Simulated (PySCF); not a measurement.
# C6H7ClF2: runs on many settings

Which settings matter for C6H7ClF2 (`C/C=C1/[C@@H](F)C[C@]1(F)Cl`)?

Programs: PySCF 2.14.0, with density-fitted response routines of our own. Each step states its level of theory. These are calculated values for one molecule, in the gas phase or a continuum, unless marked as measured. Atoms are numbered from 0 throughout.

### Step 1. The molecule as given

16 atoms, charge 0, multiplicity 1; geometry from: GFN2-xTB.

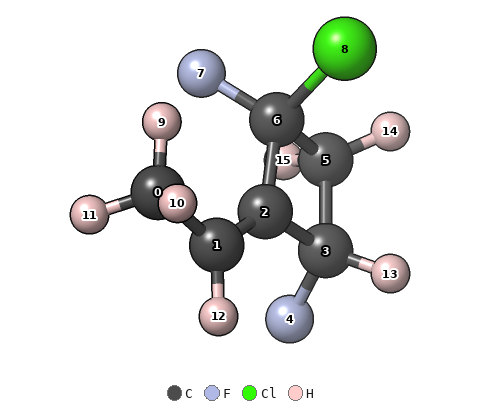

The starting geometry (carbon dark grey, fluorine light blue, chlorine green, hydrogen pink), atoms numbered.

### Step 2. Spin-spin couplings: PBE0/6-31++G**

What the job is given:

```
{"job": {"kind": "j", "xc": "PBE0", "basis": "6-31++G**", "scf": {"conv": 1e-07}}, "charge": 0, "multiplicity": 1}
C      2.268371    -0.802717    -0.323961
C      1.263078     0.236149    -0.668859
C      0.045855     0.305997    -0.157873
C     -1.148353     1.205304    -0.381402
F     -1.522439     1.364773    -1.690896
C     -2.013555     0.215897     0.419991
C     -0.737926    -0.545994     0.802416
F     -0.759826    -1.886739     0.564948
Cl    -0.251085    -0.329837     2.510674
H      1.891439    -1.484635     0.432256
H      3.178021    -0.327595     0.040840
H      2.527467    -1.371222    -1.216169
H      1.559606     0.975574    -1.401862
H     -1.064920     2.209393     0.044900
H     -2.592315     0.627214     1.241495
H     -2.651016    -0.382619    -0.227907
```

With the program's defaults for keys left out, this is: PBE0/6-31++G** indirect spin-spin coupling, non-relativistic, gas phase.

On the command line:

```console
OMP_NUM_THREADS=1 python probes_run.py task.json out
```

One launch serves the whole session: the jobs run in the order shown.

The log of the run:

```text
final grid: 139808 points
cycle   1  E = -891.9816667194  dE =  1.343e+00  |g| = 6.869e-01  |ddm| = 7.703e+00
cycle   2  E = -891.8840507119  dE =  9.762e-02  |g| = 1.029e+00  |ddm| = 7.286e+00
cycle   3  E = -892.0747957596  dE = -1.907e-01  |g| = 1.237e-01  |ddm| = 4.617e+00
cycle   4  E = -892.0780315864  dE = -3.236e-03  |g| = 4.615e-02  |ddm| = 9.280e-01
cycle   5  E = -892.0785050763  dE = -4.735e-04  |g| = 1.550e-02  |ddm| = 2.738e-01
cycle   6  E = -892.0785618887  dE = -5.681e-05  |g| = 3.369e-03  |ddm| = 5.797e-02
cycle   7  E = -892.0785645142  dE = -2.625e-06  |g| = 8.414e-04  |ddm| = 1.830e-02
cycle   8  E = -892.0785646739  dE = -1.597e-07  |g| = 1.678e-04  |ddm| = 5.686e-03
cycle   9  E = -892.0785646789  dE = -5.010e-09  |g| = 7.306e-05  |ddm| = 1.473e-03
converged SCF energy = -892.0785646789

Indirect spin-spin couplings (Hz)
  i      j    bonds     total        FC       PSO       DSO        SD
  0 C    4 F    4     -2.605    -2.296    -0.177    -0.162     0.031
  0 C    7 F    4     -0.846    -1.061     0.296     0.112    -0.194
  0 C    9 H    1    145.885   144.297     0.814     0.774         -
  0 C   10 H    1    141.340   139.639     1.023     0.678         -
  0 C   11 H    1    141.705   140.007     1.018     0.680         -
  0 C   12 H    2      0.685     0.903     0.053    -0.272         -
  0 C   13 H    4     -1.349    -1.289     0.163    -0.222         -
  0 C   14 H    5     -0.317    -0.221     0.187    -0.283         -
  0 C   15 H    5     -0.184    -0.125     0.152    -0.211         -
  1 C    4 F    3      8.177    10.326    -2.123    -0.008    -0.018
  1 C    7 F    3      4.812     7.000    -0.823    -0.006    -1.359
  1 C    9 H    2     -4.949    -4.568    -0.312    -0.069         -
  1 C   10 H    2     -9.889    -9.832     0.033    -0.090         -
  1 C   11 H    2    -10.875   -10.830     0.041    -0.087         -
  1 C   12 H    1    167.673   166.936    -0.208     0.945         -
  1 C   13 H    3      4.853     4.893     0.081    -0.122         -
  1 C   14 H    4      2.061     2.180     0.263    -0.382         -
  1 C   15 H    4      1.305     1.379     0.199    -0.273         -
  2 C    4 F    2     12.454    12.704    -1.045     0.134     0.661
  2 C    7 F    2     13.986    12.296    -0.506     0.172     2.024
  2 C    9 H    3      4.376     4.593    -0.489     0.272         -
  2 C   10 H    3     10.307    10.469     0.064    -0.226         -
  2 C   11 H    3     10.722    10.880     0.051    -0.209         -
  2 C   12 H    2     -4.676    -3.059    -1.465    -0.152         -
  2 C   13 H    2     -4.927    -5.030     0.010     0.092         -
  2 C   14 H    3      5.773     5.942     0.108    -0.276         -
  2 C   15 H    3      0.035     0.122    -0.016    -0.071         -
  3 C    4 F    1   -193.762  -227.365    17.998     1.040    14.564
  3 C    7 F    3      9.872    11.518    -1.356    -0.153    -0.138
  3 C    9 H    4     -0.304    -0.272     0.129    -0.162         -
  3 C   10 H    4     -1.816    -1.763     0.138    -0.191         -
  3 C   11 H    4     -0.741    -0.670     0.125    -0.195         -
  3 C   12 H    3      5.693     5.645    -0.069     0.117         -
  3 C   13 H    1    178.904   178.063    -0.500     1.341         -
  3 C   14 H    2     -1.711    -1.822     0.080     0.031         -
  3 C   15 H    2     -5.382    -5.663     0.201     0.079         -
  4 F    5 C    2     20.814    17.868     1.371     0.036     1.539
  4 F    6 C    3     16.199    16.705    -0.263    -0.092    -0.151
  4 F    7 F    4    -14.917    -7.913    -6.583    -0.566     0.145
  4 F   10 H    5      7.163     7.353     0.506    -0.781     0.086
  4 F   11 H    5      8.878     9.052     0.251    -0.401    -0.024
  4 F   12 H    4     -4.857    -4.911    -0.396     0.484    -0.034
  4 F   13 H    2     51.812    49.281     6.510    -0.686    -3.293
  4 F   14 H    3      5.722     5.823     1.160    -1.183    -0.078
  4 F   15 H    3     17.704    17.242     0.474     0.587    -0.599
  5 C    7 F    2     19.525    18.396    -0.365     0.082     1.412
  5 C   10 H    5      0.271     0.349     0.192    -0.269         -
  5 C   11 H    5      0.730     0.790     0.170    -0.229         -
  5 C   12 H    4     -0.662    -0.614     0.252    -0.300         -
  5 C   13 H    2     -1.008    -1.063     0.088    -0.033         -
  5 C   14 H    1    156.322   154.901     0.352     1.069         -
  5 C   15 H    1    165.516   164.078     0.320     1.118         -
  6 C    7 F    1   -256.191  -257.457    -8.245     1.338     8.173
  6 C   10 H    4     -1.522    -1.511     0.088    -0.099         -
  6 C   11 H    4     -1.794    -1.794     0.087    -0.086         -
  6 C   12 H    3     11.017    11.004     0.299    -0.286         -
  6 C   13 H    3      5.195     5.152     0.077    -0.034         -
  6 C   14 H    2     -4.168    -4.400     0.070     0.163         -
  6 C   15 H    2     -4.876    -5.259     0.159     0.224         -
  7 F    9 H    5      1.862     1.681    -1.775     1.747     0.210
  7 F   10 H    5      3.035     3.351     0.460    -0.731    -0.045
  7 F   11 H    5      4.964     5.075    -0.091     0.034    -0.053
  7 F   12 H    4     -2.710    -2.836     0.492    -1.155     0.789
  7 F   13 H    4      5.104     6.258     0.344    -1.577     0.079
  7 F   14 H    3      2.891     3.154     0.745    -1.088     0.079
  7 F   15 H    3     12.797    12.471     0.219     0.771    -0.663
  9 H   10 H    2    -15.199   -14.754     1.954    -2.399         -
  9 H   11 H    2    -15.861   -15.423     1.928    -2.365         -
  9 H   12 H    3     11.717    12.622     1.754    -2.660         -
  9 H   13 H    5     -0.161     0.112     0.640    -0.913         -
  9 H   14 H    6     -0.327     0.038     0.628    -0.993         -
  9 H   15 H    6     -0.218    -0.003     0.505    -0.720         -
 10 H   11 H    2    -22.471   -22.029     2.116    -2.557         -
 10 H   12 H    3      4.944     5.026     0.455    -0.537         -
 10 H   13 H    5      3.310     3.484     0.405    -0.579         -
 11 H   12 H    3      4.728     4.841     0.488    -0.601         -
 11 H   13 H    5      2.693     3.019     0.752    -1.078         -
 11 H   14 H    6      0.597     0.972     0.787    -1.163         -
 12 H   13 H    4     -2.316    -2.370    -0.017     0.071         -
 12 H   14 H    5     -0.952    -0.547     0.953    -1.357         -
 12 H   15 H    5     -0.610    -0.280     0.788    -1.118         -
 13 H   14 H    3      7.123     6.792    -0.115     0.446         -
 13 H   15 H    3      3.571     4.204     1.552    -2.185         -
 14 H   15 H    2    -17.578   -17.370     1.668    -1.876         -
```

Run time: 51 s. Hardware: 1 thread of Arm Neoverse V1, shared host; peak memory 0.92 GiB.

The basis is not made for couplings: without tight functions at the nuclei these values are rough.

Beyond four bonds or across contacts, the largest of 1 Hz or more: F4–H11 8.9 Hz, F4–H10 7.2 Hz, F7–H11 5.0 Hz, H10–H13 3.3 Hz.

A choice of the couplings up to four bonds, sorted by the number of bonds, with means over like pairs; isotopes 13C, 19F, 1H:

```csv
pair,bonds,J (Hz),Fermi contact (Hz),dihedral (°)
C6–F7,1,-256.2,-257.5,–
C3–F4,1,-193.8,-227.4,–
C3–H13,1,178.9,178.1,–
C1–H12,1,167.7,166.9,–
C5–H15,1,165.5,164.1,–
C5–H14,1,156.3,154.9,–
C0–H9,1,143.0,141.3,–
F4–H13,2,51.8,49.3,–
F4–C5,2,20.8,17.9,–
C5–F7,2,19.5,18.4,–
H9–H10,2,-17.8,-17.4,–
H14–H15,2,-17.6,-17.4,–
C2–F7,2,14.0,12.3,–
C2–F4,2,12.5,12.7,–
C1–H9,2,-8.6,-8.4,–
C3–H15,2,-5.4,-5.7,–
F4–H15,3,17.7,17.2,13
F4–C6,3,16.2,16.7,–
F7–H15,3,12.8,12.5,-15
C6–H12,3,11.0,11.0,176
C3–F7,3,9.9,11.5,–
C2–H9,3,8.5,8.6,–
C1–F4,3,8.2,10.3,50
H9–H12,3,7.1,7.5,–
H13–H14,3,7.1,6.8,9
F4–F7,4,-14.9,-7.9,–
F7–H13,4,5.1,6.3,–
F4–H12,4,-4.9,-4.9,–
F7–H12,4,-2.7,-2.8,–
C0–F4,4,-2.6,-2.3,–
H12–H13,4,-2.3,-2.4,–
C1–H14,4,2.1,2.2,–
C0–H13,4,-1.3,-1.3,–
C1–H15,4,1.3,1.4,–
```

Means hide unlike values in this fixed geometry: C1–H9 from -10.9 to -4.9 Hz; C2–H9 from 4.4 to 10.7 Hz; H9–H12 from 4.7 to 11.7 Hz. They hold only if the pairs exchange fast.

The spin-dipole term was solved for some atoms only; pairs without it lack that part.

The response was solved for the nuclei of F, H alone, so couplings that need other nuclei can be missing.

Quadrupole couplings from the field gradients of the same density:

```csv
atom,isotope,eQq/h (MHz),η
Cl8,35Cl,-67.2,0.06
```

### Step 3. Excited states and response: PBE0/6-31G*

Same as in step 2 but for these lines:

```diff
@@ -1,4 +1,4 @@
-{"job": {"kind": "j", "xc": "PBE0", "basis": "6-31++G**", "scf": {"conv": 1e-07}}, "charge": 0, "multiplicity": 1}
+{"job": {"kind": "uv", "xc": "PBE0", "basis": "6-31G*", "nstates": 6, "ntriplets": 5, "tda": true, "scf": {"max_cycle": 58}}, "charge": -2, "multiplicity": 1}
 C      2.268371    -0.802717    -0.323961
-C      1.263078     0.236149    -0.668859
+C      0.961490     0.547809    -0.772328
 C      0.045855     0.305997    -0.157873
```

Level: TDA PBE0/6-31G*, vertical, gas phase, core orbitals frozen in the response.

The log of the run:

```text
final grid: 139808 points
cycle   1  E = -891.2447487356  dE =  2.084e+00  |g| = 1.112e+00  |ddm| = 4.796e+00
cycle   2  E = -890.8417821521  dE =  4.030e-01  |g| = 1.625e+00  |ddm| = 8.792e+00
cycle   3  E = -891.5138320278  dE = -6.720e-01  |g| = 4.009e-01  |ddm| = 6.920e+00
cycle   4  E = -891.5581859705  dE = -4.435e-02  |g| = 1.426e-01  |ddm| = 1.960e+00
cycle   5  E = -891.5629158395  dE = -4.730e-03  |g| = 5.856e-02  |ddm| = 5.515e-01
cycle   6  E = -891.5637883519  dE = -8.725e-04  |g| = 9.327e-03  |ddm| = 1.549e-01
cycle   7  E = -891.5638075957  dE = -1.924e-05  |g| = 4.159e-03  |ddm| = 3.319e-02
cycle   8  E = -891.5638121947  dE = -4.599e-06  |g| = 1.074e-03  |ddm| = 1.189e-02
cycle   9  E = -891.5638125699  dE = -3.752e-07  |g| = 3.498e-04  |ddm| = 4.950e-03
cycle  10  E = -891.5638126374  dE = -6.756e-08  |g| = 1.812e-04  |ddm| = 2.741e-03
cycle  11  E = -891.5638126608  dE = -2.338e-08  |g| = 7.514e-05  |ddm| = 1.906e-03
cycle  12  E = -891.5638126709  dE = -1.010e-08  |g| = 3.636e-05  |ddm| = 1.733e-03
cycle  13  E = -891.5638126728  dE = -1.889e-09  |g| = 1.733e-05  |ddm| = 8.590e-04
cycle  14  E = -891.5638126731  dE = -2.813e-10  |g| = 9.719e-06  |ddm| = 4.101e-04
converged SCF energy = -891.5638126731

Static polarisability (au): isotropic 114.918, principal 74.906 127.833 142.016

Singlet excitations
state   eV       nm        f      main configurations
  1   1.0263   1208.1   0.00740   H->L 0.93
  2   2.0674    599.7   0.01652   H->L+1 0.89
  3   2.5765    481.2   0.06449   H->L+2 0.58, H->L+3 0.36
  4   3.2325    383.6   0.12877   H->L+3 0.52, H->L+2 0.22
  5   3.3385    371.4   0.00398   H->L+5 0.72, H->L+4 0.26
  6   3.4225    362.3   0.01015   H->L+4 0.73, H->L+5 0.27

Triplet excitations (Tamm-Dancoff, eV): 0.5254 1.5004 2.0282 2.3010 2.8556
```

Run time: 25 s. Hardware: 1 thread of Arm Neoverse V1, shared host; peak memory 0.69 GiB.

The run ended normally, but its values are not to be used for the molecule: one atom of the first bond was moved so that the bond is 1.3 times as long; the charge was changed to -2, at the geometry of the original.

### Step 4. Nuclear shieldings: PBE0/6-311G**

Same as in step 3 but for these lines:

```diff
@@ -1,4 +1,4 @@
-{"job": {"kind": "uv", "xc": "PBE0", "basis": "6-31G*", "nstates": 6, "ntriplets": 5, "tda": true, "scf": {"max_cycle": 58}}, "charge": -2, "multiplicity": 1}
+{"job": {"kind": "nmr", "xc": "PBE0", "basis": "6-311G**", "pop": false}, "charge": 0, "multiplicity": 1}
 C      2.268371    -0.802717    -0.323961
-C      0.961490     0.547809    -0.772328
+C      1.263078     0.236149    -0.668859
 C      0.045855     0.305997    -0.157873
```

Method: GIAO PBE0/6-311G** NMR shielding, non-relativistic, gas phase.

The log of the run:

```text
coarse grid: 14656 points
cycle   1  E = -892.0696439195  dE =  1.332e+00  |g| = 7.701e-01  |ddm| = 3.467e+00
cycle   2  E = -891.9531678891  dE =  1.165e-01  |g| = 1.157e+00  |ddm| = 1.784e+00
cycle   3  E = -892.1733975128  dE = -2.202e-01  |g| = 1.360e-01  |ddm| = 1.139e+00
cycle   4  E = -892.1767714426  dE = -3.374e-03  |g| = 6.669e-02  |ddm| = 1.597e-01
cycle   5  E = -892.1777554875  dE = -9.840e-04  |g| = 1.847e-02  |ddm| = 5.514e-02
cycle   6  E = -892.1778316390  dE = -7.615e-05  |g| = 3.742e-03  |ddm| = 1.659e-02
cycle   7  E = -892.1778346599  dE = -3.021e-06  |g| = 1.104e-03  |ddm| = 4.120e-03
final grid: 139808 points
cycle   8  E = -892.1925410488  dE = -5.885e-05  |g| = 8.139e-03  |ddm| = 4.692e-02
cycle   9  E = -892.1925319013  dE =  9.147e-06  |g| = 1.101e-02  |ddm| = 1.625e-02
cycle  10  E = -892.1925557587  dE = -2.386e-05  |g| = 1.386e-03  |ddm| = 9.766e-03
cycle  11  E = -892.1925560571  dE = -2.985e-07  |g| = 3.768e-04  |ddm| = 1.518e-03
cycle  12  E = -892.1925560816  dE = -2.446e-08  |g| = 1.815e-04  |ddm| = 3.611e-04
cycle  13  E = -892.1925560895  dE = -7.851e-09  |g| = 3.396e-05  |ddm| = 1.537e-04
cycle  14  E = -892.1925560897  dE = -2.424e-10  |g| = 7.799e-06  |ddm| = 4.331e-05
converged SCF energy = -892.1925560897

GIAO shielding tensors (ppm)
atom      isotropic    diamagn.    paramagn.     s11        s22        s33       span
  0 C      172.192     245.236     -73.044    155.691    176.458    184.427     28.737
  1 C       47.882     253.216    -205.334    -61.258     38.464    166.440    227.698
  2 C       42.157     258.737    -216.580    -49.348     58.868    116.950    166.299
  3 C      106.869     242.837    -135.968     72.509     88.872    159.226     86.717
  4 F      380.154     467.578     -87.424    354.092    390.415    395.955     41.863
  5 C      139.172     251.326    -112.153    123.575    127.052    166.890     43.314
  6 C       80.102     240.559    -160.456     53.951     72.206    114.151     60.199
  7 F      279.909     470.997    -191.088    207.286    292.526    339.914    132.628
  8 Cl     655.045    1146.548    -491.503    390.183    557.983   1016.970    626.787
  9 H       29.441      29.838      -0.397     24.573     30.823     32.927      8.354
 10 H       30.229      28.348       1.882     26.826     27.380     36.483      9.657
 11 H       30.176      28.474       1.703     26.646     27.435     36.449      9.803
 12 H       25.505      31.392      -5.887     23.487     23.965     29.064      5.576
 13 H       26.702      29.337      -2.636     22.968     27.756     29.380      6.413
 14 H       29.077      29.951      -0.874     25.717     28.599     32.915      7.198
 15 H       29.185      29.851      -0.666     26.833     27.837     32.885      6.052
```

It took 32 s on 1 thread of Arm Neoverse V1, shared host; peak memory 0.97 GiB.

The references, computed at this level on geometries of the same kind, shield at (ppm): 1H TMS 32.08, 13C TMS 190.4, 19F CFCl3 166.6. Their shielding less the atom's gives the shift. The references are single molecules in the gas phase, so shifts against H2O, NH3, PH3, H3PO4 or CFCl3 are not on the usual liquid scales and can be off by tens of ppm. Atoms listed in one row are averaged.

```csv
atoms,environment,σ (ppm),δ (ppm)
C2,fully substituted alkene carbon,42.2,148.2
C1,alkene CH,47.9,142.5
C6,allylic fully substituted sp3 carbon bonded to Cl and F,80.1,110.3
C3,allylic sp3 CH bonded to F,106.9,83.5
C5,sp3 CH2 in a ring,139.2,51.2
C0,allylic methyl carbon,172.2,18.2
H12,hydrogen on an alkene CH,25.51,6.58
H13,hydrogen on an allylic sp3 CH bonded to F,26.70,5.38
H14,hydrogen on an sp3 CH2 in a ring,29.08,3.00
H15,hydrogen on an sp3 CH2 in a ring,29.19,2.90
"H9, H10, H11",hydrogen on an allylic methyl carbon,29.95,2.13
F7,fluorine on an sp3 carbon,279.9,-113.3
F4,fluorine on an sp3 carbon,380.2,-213.6
Cl8,chlorine bonded to C,655,–
```

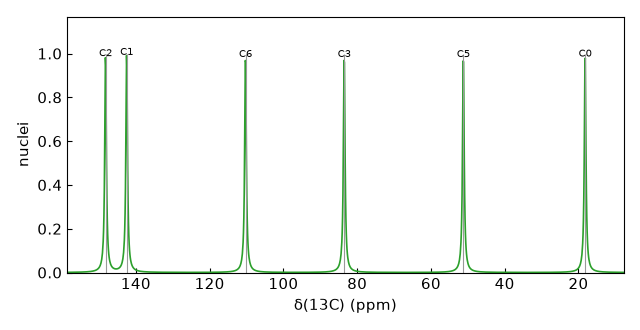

13C lines at the computed shifts, without couplings. Lines are broadened to a width of 0.52 ppm (Lorentzian).

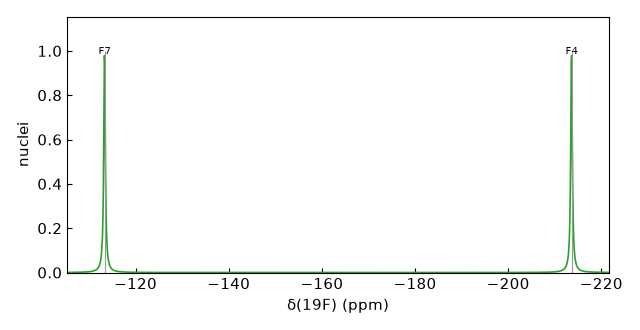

19F lines at the computed shifts, without couplings. Lines are broadened to a width of 0.40 ppm (Lorentzian).

Ring of atoms C2, C3, C5, C6: NICS(0) -1.5, NICS(1) -2.5, NICS(1)zz 1.0 ppm (means of both faces; NICS(1) differs between them: -1.1 and -3.9). The ring holds saturated atoms, so no π current runs round it: these values come from its σ bonds, any local π bonds and neighbouring rings, and say nothing of aromaticity.

The two faces differ (NICS(1)zz 3.5 and -1.6 ppm, in the same order).

### Step 5. Shielding tensors: PBE0/def2-SVPD

Same as in step 4 but for these lines:

```diff
@@ -1,4 +1,4 @@
-{"job": {"kind": "nmr", "xc": "PBE0", "basis": "6-311G**", "pop": false}, "charge": 0, "multiplicity": 1}
+{"job": {"kind": "nmr", "xc": "PBE0", "basis": "def2-SVPD", "pop": true, "scf": {"max_cycle": 54}}, "charge": 0, "multiplicity": 1}
 C      2.268371    -0.802717    -0.323961
-C      1.263078     0.236149    -0.668859
+C      1.464137     0.028376    -0.599879
 C      0.045855     0.305997    -0.157873
```

With the program's defaults for keys left out, this is: GIAO PBE0/def2-SVPD NMR shielding, non-relativistic, gas phase.

The log of the run:

```text
final grid: 139808 points
cycle   1  E = -891.4112034346  dE =  1.521e+00  |g| = 7.019e-01  |ddm| = 8.656e+00
cycle   2  E = -891.3159209253  dE =  9.528e-02  |g| = 1.030e+00  |ddm| = 3.838e+00
cycle   3  E = -891.5022016620  dE = -1.863e-01  |g| = 1.784e-01  |ddm| = 2.544e+00
cycle   4  E = -891.5092852011  dE = -7.084e-03  |g| = 7.248e-02  |ddm| = 5.859e-01
cycle   5  E = -891.5105089956  dE = -1.224e-03  |g| = 2.516e-02  |ddm| = 1.933e-01
cycle   6  E = -891.5106566350  dE = -1.476e-04  |g| = 4.213e-03  |ddm| = 6.844e-02
cycle   7  E = -891.5106610100  dE = -4.375e-06  |g| = 1.280e-03  |ddm| = 1.402e-02
cycle   8  E = -891.5106614014  dE = -3.915e-07  |g| = 1.950e-04  |ddm| = 5.253e-03
cycle   9  E = -891.5106614091  dE = -7.679e-09  |g| = 8.797e-05  |ddm| = 8.063e-04
cycle  10  E = -891.5106614111  dE = -1.939e-09  |g| = 2.012e-05  |ddm| = 2.762e-04
cycle  11  E = -891.5106614112  dE = -9.072e-11  |g| = 7.036e-06  |ddm| = 7.455e-05
converged SCF energy = -891.5106614112

GIAO shielding tensors (ppm)
atom      isotropic    diamagn.    paramagn.     s11        s22        s33       span
  0 C      181.777     325.021    -143.244    169.241    184.617    191.473     22.232
  1 C       22.250     275.695    -253.445   -114.559     19.641    161.668    276.227
  2 C       32.914     260.916    -228.002    -81.432     60.093    120.081    201.513
  3 C      112.264     246.189    -133.925     81.521     93.147    162.124     80.603
  4 F      377.326     462.824     -85.498    354.253    384.037    393.689     39.436
  5 C      149.384     251.988    -102.604    135.650    138.261    174.240     38.590
  6 C       89.843     245.817    -155.975     63.912     81.360    124.256     60.344
  7 F      289.849     471.789    -181.939    215.180    308.156    346.211    131.031
  8 Cl     674.057    1147.130    -473.073    421.630    580.815   1019.725    598.095
  9 H       27.365      47.023     -19.659     22.693     28.037     31.363      8.670
 10 H       27.926      27.456       0.470     24.155     25.102     34.521     10.366
 11 H       27.846      28.498      -0.652     23.896     25.097     34.544     10.649
 12 H       22.396      23.247      -0.851     19.587     19.807     27.794      8.207
 13 H       26.044      30.738      -4.695     22.244     27.281     28.606      6.362
 14 H       28.872      32.403      -3.532     25.531     28.484     32.600      7.069
 15 H       29.018      27.367       1.651     26.654     27.651     32.750      6.096
```

It took 46 s on 1 thread of Arm Neoverse V1, shared host; peak memory 1.1 GiB.

A normal end doesn't make this result sound: one atom of the first bond was moved so that the bond is 0.8 times as long. Its HOMO lies at -6.91 eV, against -7.83 eV in step 4 (PBE0/6-311G**), a different level, so the two don't compare directly.

(Part 1 of 2 ends here.)
